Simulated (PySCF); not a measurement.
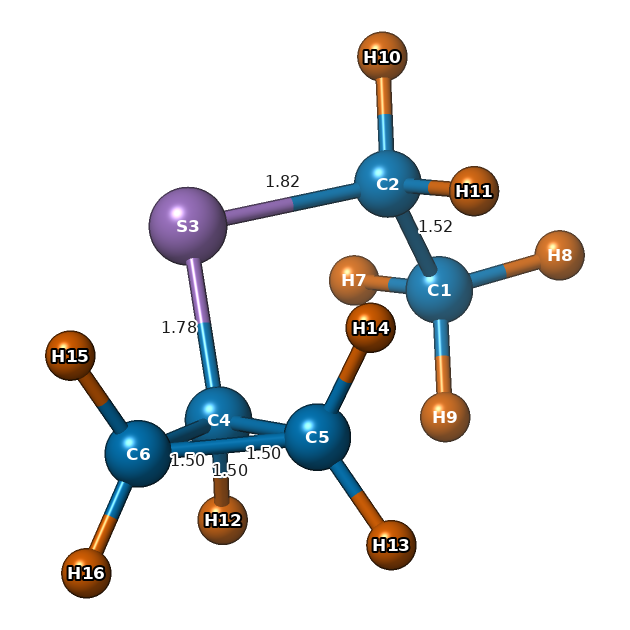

Bond lengths are marked in Å; every bond is drawn as one stick. The geometry was computed by an optimisation with PBE0-D3(BJ)/def2-SVP. No frequency run is at hand to confirm it as a minimum.

Q: Assign a bond order to each marked bond.

A: C1–C2 single; C2–S3 single; S3–C4 single; C4–C5 single; C4–C6 single; C5–C6 single.

Q: Give the structure as SMILES.

A: CCSC1CC1

Cost: the PBE0-D3(BJ)/def2-SVP geometry optimisation behind this (16 atoms in its input) took 2.2 min of wall time on one thread (processor not recorded).
